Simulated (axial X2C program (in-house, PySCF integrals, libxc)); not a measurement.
## WH⁻: relativistic diatomic calculation

System: WH⁻, single determinant with M_S = 3 and |Λ| = 0 (not the lowest found).
Method: PBE0, spin-free X2C-1e, W dyall-acv3z, H dyall-av3z (cores contracted) (axial X2C program (in-house, PySCF integrals, libxc)).

## Results in brief

- outcome: converged; a filled level lies above zero
- bond length rₑ: 1.780 Å
- ωₑ: 1577 cm⁻¹
- energy at the minimum: −16144.10107 hartree
- depth below the fragments: 2.45 eV
- largest ⟨S²⟩ along the curve: 12.02
- hardware: 1 thread of AMD EPYC (Zen 5), 192 GiB of memory available, shared host
- wall time: 5.5 s
- peak memory: 0.59 GiB

## Notes

The highest filled level (PBE0, up to 0.82 eV) lies above zero. That is common for anions, where the functional's self-interaction leaves the outer electrons unbound; only the finite basis holds them, so such levels depend on it. Caveats: 9 of the 10 points asked for were kept.

## The input
```
{"zs": [74, 1], "q": -1, "bas": ["dyall-acv3z", "dyall-av3z"], "levels": ["PBE0", "HF", "BHandHLYP"], "cc": true, "r0": 1.69, "thr": -1.0, "nmax": 90, "npts": 10, "nst": 2, "ntry": 6}
```

The line is the task of a batch: nuclear charges, charge, bases, the levels to run, a first guess of the distance and further settings. This report covers PBE0 without spin-orbit coupling. The log is that of the reference distance 1.739 Å, started from orbitals converged before.

The run was one of a batch that the task file lists, launched with:
```bash
python <driver script> task.json out
```

## Output
```
spin-free X2C-1e  PBE0
basis functions 220  fitting functions 1060  grid points 5072
iter        total energy     max residual
   1     -16144.100766797     4.15e-06
   2     -16144.100766803     3.33e-06
   3     -16144.100766804     2.01e-06
converged
one-electron -22212.62904975  Coulomb 6375.10887971  exact exchange -80.99211035  xc functional -248.10666560  nuclear repulsion 22.51817919
```

## The points of the curve

```tsv
R (Å)	E (hartree)	dipole (D; origin at the first atom, positive when the second is positive)	highest filled (eV)	lowest empty (eV)
1.513	−16144.082586	3.42	0.73	1.45
1.583	−16144.092068	3.40	0.75	1.48
1.635	−16144.096595	3.33	0.76	1.50
1.687	−16144.099376	3.20	0.78	1.53
1.739	−16144.100767	3.01	0.79	1.56
1.800	−16144.101002	2.72	0.81	1.60
1.861	−16144.100096	2.35	0.82	1.64
1.939	−16144.097716	1.76	0.82	1.68
2.035	−16144.093585	0.96	0.81	1.72
```

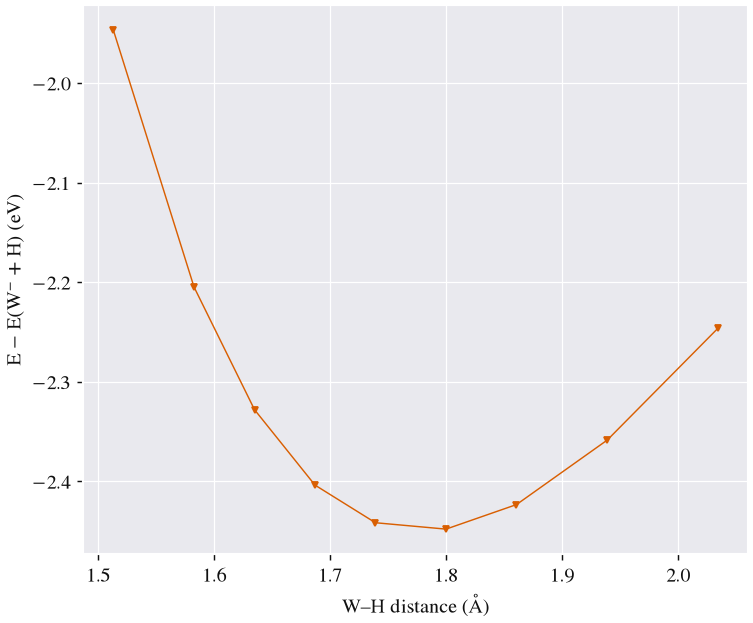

Energy at 9 bond lengths, for one set of occupations held fixed; the line joins the points. A polynomial of degree 6 through 8 points gives rₑ = 1.780 Å, ωₑ = 1577 cm⁻¹, ωₑxₑ = 39 cm⁻¹ and Bₑ = 5.309 cm⁻¹. The minimum lies 2.45 eV below W⁻ + H, each computed as one determinant at the same level.

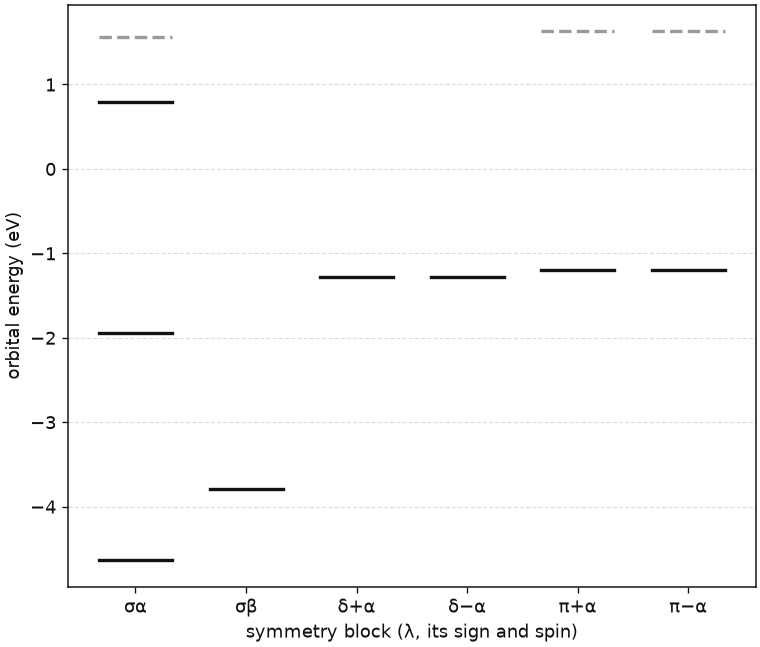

Orbital energies near the frontier at 1.74 Å, filled (solid) and empty (dashed); a label such as π−α means λ = −1 and α spin. The highest filled orbital (σα; 72 % W p, 16 % W d) lies at 0.79 eV, the lowest empty one (σα; 78 % W p, 14 % W s) at 1.56 eV. A filled level above zero is held only by the finite basis .
